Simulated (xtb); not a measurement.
## Calculation of the molecule and its ions, with input and output: Si$_{2}$H$_{6}$O$_{3}$

- system: Si$_{2}$H$_{6}$O$_{3}$
- method: GFN1-xTB (xtb 6.7.1)

The geometry was optimised with GFN2-xTB.

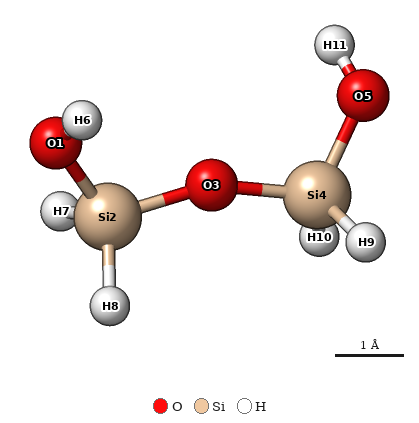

The structure as given in the input (ball-and-stick view, seen at a tilt; atoms are numbered from 1 in the order of the input).

Input (input.xyz)
```
11

O     -1.82170200    -1.80335300     0.51087700
Si    -0.28819300    -1.38287200     0.81766300
O      0.04461900    -0.00439400     0.03482900
Si     0.88997200     1.32327800    -0.34788000
O      0.28520400     1.95560100    -1.71059700
H     -2.53393400    -1.17111100     0.56388900
H      0.48027300    -2.46655700     0.23117100
H     -0.06668500    -1.13210000     2.23860300
H      0.63771000     2.35582800     0.64161300
H      2.28148400     0.91264900    -0.50943500
H      0.09126300     1.41303400    -2.47074400
```

Command:
```bash
xtb input.xyz --vipea --parallel 1 | tee input.out
```

Log
```
* xtb version 6.7.1
   ID    Z sym.   atoms
    1    8 O      1, 3, 5
    2   14 Si     2, 4
    3    1 H      6-11

           -------------------------------------------------
          |                Calculation Setup                |
           -------------------------------------------------

          program call               : xtb input.xyz --vipea --parallel 1
          coordinate file            : input.xyz
          omp threads                :                     1

           -------------------------------------------------
          |                 G F N 1 - x T B                 |
           -------------------------------------------------

      * Hamiltonian:
        H0-scaling (s, p, d)           1.850000    2.250000    2.000000
        zeta-weighting                 0.000000
      * Dispersion:
        s8                             2.400000
        a1                             0.630000
        a2                             5.000000
        s9                             0.000000
      * Repulsion:
        kExp                           1.500000
        rExp                           1.000000
      * Coulomb:
        alpha                          2.000000
        third order                    atomic
        anisotropic                    false
      * Halogen bond correction:
        rad-scale                      1.300000
        damping                        0.440000

          ...................................................
          :                      SETUP                      :
          :.................................................:
          :  # basis functions                  44          :
          :  # atomic orbitals                  42          :
          :  # shells                           24          :
          :  # electrons                        32          :
          :  # halogen bonds                     0          :
          :  max. iterations                   250          :
          :  Hamiltonian                  GFN1-xTB          :
          :  restarted?                      false          :
          :  GBSA solvation                  false          :
          :  PC potential                    false          :
          :  electronic temp.          300.0000000     K    :
          :  accuracy                    1.0000000          :
          :  -> integral cutoff          0.2500000E+02      :
          :  -> integral neglect         0.1000000E-07      :
          :  -> SCF convergence          0.1000000E-05 Eh   :
          :  -> wf. convergence          0.2000000E-04 e    :
          :  Broyden damping             0.4000000          :
          :  net charge                          0          :
          :  unpaired electrons                  0          :
          ...................................................

 iter      E             dE          RMSdq      gap      omega  full diag
   1    -21.4998684 -0.214999E+02  0.711E+00    8.36       0.0  T
   2    -21.5144181 -0.145497E-01  0.403E+00    7.87       1.0  T
   3    -21.5159027 -0.148456E-02  0.445E-01    7.47       1.0  T
   4    -21.5162608 -0.358135E-03  0.132E-01    7.64       1.0  T
   5    -21.5165083 -0.247453E-03  0.484E-02    7.61       1.0  T
   6    -21.5165184 -0.101345E-04  0.136E-02    7.61       2.2  T
   7    -21.5165202 -0.180965E-05  0.185E-03    7.61      16.3  T
   8    -21.5165202  0.213825E-07  0.186E-03    7.61      16.3  T
   9    -21.5165203 -0.489464E-07  0.254E-05    7.61    1186.5  T
  10    -21.5165203 -0.854783E-11  0.309E-06    7.61    9756.0  T

   *** convergence criteria satisfied after 10 iterations ***

         #    Occupation            Energy/Eh            Energy/eV
      -------------------------------------------------------------
         1        2.0000           -0.7586286             -20.6433
       ...           ...                  ...                  ...
        10        2.0000           -0.5349174             -14.5558
        11        2.0000           -0.5235840             -14.2474
        12        2.0000           -0.5182205             -14.1015
        13        2.0000           -0.4870622             -13.2536
        14        2.0000           -0.4840373             -13.1713
        15        2.0000           -0.4361329             -11.8678
        16        2.0000           -0.4291376             -11.6774 (HOMO)
        17                         -0.1493197              -4.0632 (LUMO)
        18                         -0.1322495              -3.5987
        19                         -0.1227004              -3.3388
        20                         -0.1129296              -3.0730
        21                         -0.1024829              -2.7887
       ...                                ...                  ...
        42                          1.5040067              40.9261
      -------------------------------------------------------------
                  HL-Gap            0.2798179 Eh            7.6142 eV
             Fermi-level           -0.2892286 Eh           -7.8703 eV

 SCC (total)                   0 d,  0 h,  0 min,  0.008 sec
 SCC setup                      ...        0 min,  0.000 sec (  0.877%)
 Dispersion                     ...        0 min,  0.000 sec (  0.433%)
 classical contributions        ...        0 min,  0.000 sec (  0.186%)
 integral evaluation            ...        0 min,  0.002 sec ( 24.780%)
 iterations                     ...        0 min,  0.002 sec ( 26.568%)
 molecular gradient             ...        0 min,  0.004 sec ( 45.811%)
 printout                       ...        0 min,  0.000 sec (  1.284%)

         :::::::::::::::::::::::::::::::::::::::::::::::::::::
         ::                     SUMMARY                     ::
         :::::::::::::::::::::::::::::::::::::::::::::::::::::
         :: total energy             -21.372344777174 Eh    ::
         :: gradient norm              0.043050681441 Eh/a0 ::
         :: HOMO-LUMO gap              7.614232590389 eV    ::
         ::.................................................::
         :: SCC energy               -21.516520258928 Eh    ::
         :: -> electrostatic           0.098683015674 Eh    ::
         :: repulsion energy           0.147617260543 Eh    ::
         :: dispersion energy         -0.003441778789 Eh    ::
         :: halogen bond corr.         0.000000000000 Eh    ::
         :: add. restraining           0.000000000000 Eh    ::
         :: total charge              -0.000000000000 e     ::
         :::::::::::::::::::::::::::::::::::::::::::::::::::::

           -------------------------------------------------
          |        vertical delta SCC IP calculation        |
           -------------------------------------------------

 iter      E             dE          RMSdq      gap      omega  full diag
   1    -20.9819766 -0.209820E+02  0.104E+00    7.61       0.0  T
   2    -20.9914548 -0.947821E-02  0.794E-01    7.62       1.0  T
   3    -20.9925839 -0.112913E-02  0.521E-01    7.70       1.0  T
   4    -20.9857526  0.683133E-02  0.508E-01    7.69       1.0  T
   5    -20.9539153  0.318372E-01  0.106E+00    7.56       1.0  T
   6    -20.9905316 -0.366162E-01  0.267E-01    7.72       1.0  T
   7    -20.9928256 -0.229399E-02  0.444E-02    7.72       1.0  T
   8    -20.9928582 -0.325723E-04  0.352E-02    7.71       1.0  T
   9    -20.9928792 -0.210556E-04  0.255E-02    7.72       1.2  T
  10    -20.9929013 -0.220777E-04  0.217E-03    7.72      13.9  T
  11    -20.9929014 -0.142207E-06  0.681E-04    7.72      44.3  T
  12    -20.9929014 -0.962614E-08  0.428E-04    7.72      70.5  T
  13    -20.9929014 -0.616776E-08  0.288E-05    7.72    1046.3  T
  14    -20.9929014 -0.260130E-10  0.842E-06    7.72    3582.2  T
     SCC iter.                  ...        0 min,  0.002 sec
     gradient                   ...        0 min,  0.004 sec
------------------------------------------------------------------------
empirical IP shift (eV):    4.8455
delta SCC IP (eV):    9.4029
------------------------------------------------------------------------
           -------------------------------------------------
          |        vertical delta SCC EA calculation        |
           -------------------------------------------------

 iter      E             dE          RMSdq      gap      omega  full diag
   1    -21.5042150 -0.215042E+02  0.210E+00    0.36       0.0  T
   2    -21.5269349 -0.227198E-01  0.189E+00    0.25       1.0  T
   3    -21.5672993 -0.403645E-01  0.120E+00    0.43       1.0  T
   4    -21.5694208 -0.212142E-02  0.675E-01    0.40       1.0  T
   5    -21.5693453  0.754679E-04  0.192E-01    0.42       1.0  T
   6    -21.5695162 -0.170921E-03  0.573E-02    0.41       1.0  T
   7    -21.5694516  0.646579E-04  0.530E-02    0.41       1.0  T
   8    -21.5695283 -0.767350E-04  0.184E-02    0.41       1.6  T
   9    -21.5695380 -0.966930E-05  0.739E-04    0.41      40.8  T
  10    -21.5695380 -0.580793E-08  0.441E-04    0.41      68.4  T
  11    -21.5695380 -0.262767E-08  0.115E-04    0.41     261.9  T
  12    -21.5695380 -0.853717E-10  0.277E-05    0.41    1087.4  T
     SCC iter.                  ...        0 min,  0.003 sec
     gradient                   ...        0 min,  0.005 sec
------------------------------------------------------------------------
empirical EA shift (eV):    4.8455
delta SCC EA (eV):   -3.4028
------------------------------------------------------------------------
           -------------------------------------------------
          |                Property Printout                |
           -------------------------------------------------

    * Orbital Energies and Occupations

         #    Occupation            Energy/Eh            Energy/eV
      -------------------------------------------------------------
         1        2.0000           -0.5680683             -15.4579
       ...           ...                  ...                  ...
         5        2.0000           -0.4246997             -11.5567
         6        2.0000           -0.4048289             -11.0160
         7        2.0000           -0.3664692              -9.9721
         8        2.0000           -0.3585318              -9.7561
         9        2.0000           -0.3573103              -9.7229
        10        2.0000           -0.3421353              -9.3100
        11        2.0000           -0.3324831              -9.0473
        12        2.0000           -0.3264946              -8.8844
        13        2.0000           -0.3033145              -8.2536
        14        2.0000           -0.2961394              -8.0584
        15        2.0000           -0.2609566              -7.1010
        16        2.0000           -0.2517302              -6.8499
        17        0.9996            0.0416025               1.1321 (HOMO)
        18        0.0004            0.0566140               1.5405 (LUMO)
        19                          0.0731194               1.9897
        20                          0.0748929               2.0379
        21                          0.0887172               2.4141
        22                          0.0931411               2.5345
        23                          0.1298077               3.5322
        24                          0.1344340               3.6581
        25                          0.1477329               4.0200
        26                          0.1518854               4.1330
        27                          0.1666823               4.5357
        28                          0.2281718               6.2089
       ...                                ...                  ...
        42                          1.6982432              46.2116
      -------------------------------------------------------------
                  HL-Gap            0.0150115 Eh            0.4085 eV
             Fermi-level           -0.0279778 Eh           -0.7613 eV

  Mulliken/CM5 charges         n(s)   n(p)   n(d)
     1O    -0.53517 -0.71451   1.654  4.881  0.000
     2Si    0.24013  0.06078   0.974  1.778  1.008
     3O    -0.38265 -0.40418   1.638  4.745  0.000
     4Si    0.24014  0.06078   0.974  1.778  1.008
     5O    -0.53518 -0.71452   1.654  4.881  0.000
     6H     0.22546  0.40806   0.775  0.000  0.000
     7H    -0.11616 -0.02144   1.116  0.000  0.000
     8H    -0.12295 -0.03081   1.123  0.000  0.000
     9H    -0.11616 -0.02144   1.116  0.000  0.000
    10H    -0.12295 -0.03081   1.123  0.000  0.000
    11H     0.22549  0.40809   0.775  0.000  0.000

Wiberg/Mayer (AO) data.
largest (>0.10) Wiberg bond orders for each atom

 ---------------------------------------------------------------------------
     #   Z sym  total        # sym  WBO       # sym  WBO       # sym  WBO
 ---------------------------------------------------------------------------
     1   8 O    2.203 --     2 Si   1.313     6 H    0.839
     2  14 Si   4.945 --     1 O    1.313     3 O    1.237     8 H    0.947
                             7 H    0.946     4 Si   0.272     6 H    0.121
     3   8 O    2.539 --     4 Si   1.237     2 Si   1.237
     4  14 Si   4.945 --     5 O    1.313     3 O    1.237    10 H    0.947
                             9 H    0.946     2 Si   0.272    11 H    0.121
     5   8 O    2.203 --     4 Si   1.313    11 H    0.839
     6   1 H    1.097 --     1 O    0.839     2 Si   0.121
     7   1 H    0.989 --     2 Si   0.946
     8   1 H    0.985 --     2 Si   0.947
     9   1 H    0.989 --     4 Si   0.946
    10   1 H    0.985 --     4 Si   0.947
    11   1 H    1.097 --     5 O    0.839     4 Si   0.121
 ---------------------------------------------------------------------------

Topologies differ in total number of bonds
Writing topology from bond orders to xtbtopo.mol

 dipole moment from electron density (au)
     X       Y       Z
  -0.4848   0.0480  -0.3783  total (Debye):    1.568

           -------------------------------------------------
          | TOTAL ENERGY              -21.425362496249 Eh   |
          | GRADIENT NORM               0.063511783708 Eh/α |
          | HOMO-LUMO GAP               0.408482867271 eV   |
           -------------------------------------------------

------------------------------------------------------------------------
------------------------------------------------------------------------
 total:
 *  cpu-time:     0 d,  0 h,  0 min,  0.033 sec
 * ratio c/w:     1.000 speedup
 SCF:
 *  cpu-time:     0 d,  0 h,  0 min,  0.027 sec
 * ratio c/w:     1.000 speedup
```

Standard error
```
normal termination of xtb
```

Summary

```tsv
quantity	value
outcome	converged
electrons treated	32
total energy	−21.372345 hartree
dispersion energy	−0.003442 hartree
basis functions	44
hardware	1 thread of Intel Xeon (Granite Rapids), 64 GiB of memory available, shared host
peak memory	0.07 GiB
```
